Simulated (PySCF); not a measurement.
## Electronic structure of C$_{5}$H$_{14}$O$_{3}$Si$_{2}$ in real space

```xyz
24

C    -2.1857    1.6649    0.6293
Si   -1.4181    0.0562    0.0835
C    -0.5455    0.2188   -1.5697
C    -2.6869   -1.3227    0.0018
O    -0.3026   -0.3205    1.2938
C     0.6800   -1.2834    1.1891
C     1.9681   -0.8245    0.5333
O     2.8367   -1.5898    0.1922
O     2.0782    0.4927    0.3830
Si    3.5231    1.0601   -0.3595
H    -2.6460    1.5553    1.6233
H    -2.9654    1.9942   -0.0751
H    -1.4213    2.4542    0.6944
H    -1.2770    0.3993   -2.3737
H     0.0080   -0.6974   -1.8324
H     0.1683    1.0557   -1.5584
H    -3.1780   -1.4573    0.9781
H    -2.2238   -2.2823   -0.2789
H    -3.4664   -1.1012   -0.7446
H     0.3674   -2.1942    0.6420
H     0.9687   -1.6286    2.1992
H     4.7038    0.7187    0.4751
H     3.3144    2.5315   -0.3940
H     3.6352    0.5181   -1.7391
```

Geometry: PBE0-D3(BJ)/def2-SVP.

Theory: PySCF, PBE0/pcSseg-1, SCF density, gas phase, non-relativistic.

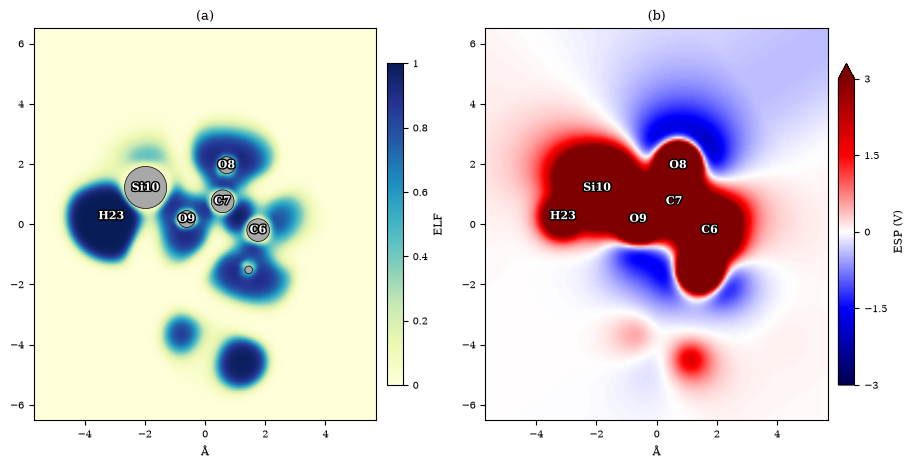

Figure 1. (a) electron localisation function; (b) molecular electrostatic potential on the plane of atoms C6, C7 and O8. Grey discs cover the atomic cores in the ELF map.

**Interpret the plot.**

- The plane passes through C, O, Si and H nuclei.
- C–O (1.21 Å): the ELF peaks at about 0.85 between the atoms: a multiple bond.
- C–C (1.52 Å): the ELF peaks at about 0.95 between the atoms (localised, covalent bonding).
- C–O (1.33 Å): the ELF peaks at about 0.85 between the atoms, as expected for a shared but strongly polarised pair.
- The ELF also peaks beside O5 and O8, away from the bonds: lone-pair regions.
- In this plane, outside the dense part of the molecule, the potential is most negative (−2.0 V) near O8.

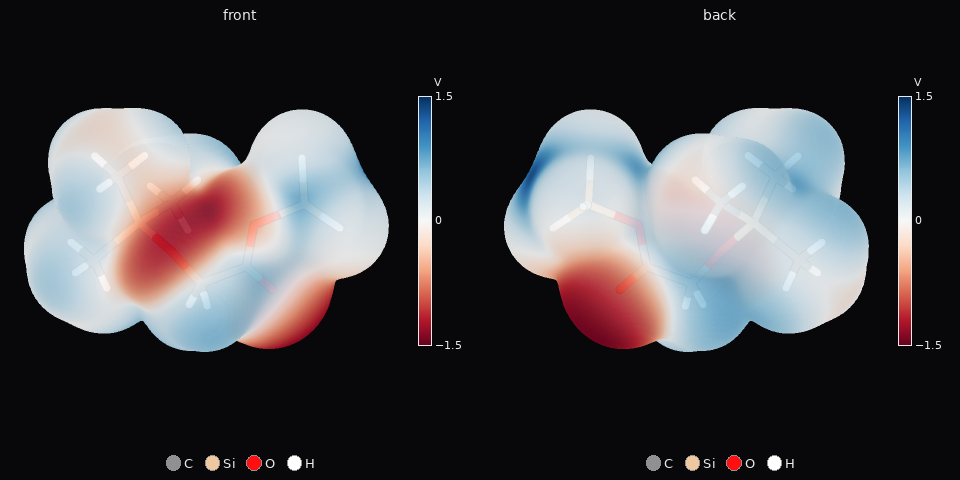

Figure 2. The electrostatic potential painted on the density surface at 0.001 e/bohr³, seen from the front and from behind; the colour scale runs from red (negative) to blue (positive).

**Describe the electrostatic potential map.**

The most negative region (about −1.4 V, or −32 kcal/mol for a unit charge) lies over O8, the most positive (about +1.2 V, or +28 kcal/mol for a unit charge) over Si10. O8 is a likely acceptor of a hydrogen bond.

Run time: a run of the PBE0/pcSseg-1 NMR shielding calculation behind this (24 atoms in its input) took 69 s of wall time on one thread of Arm Neoverse V2, with a peak memory of 1.3 GiB. The host was shared with other jobs.
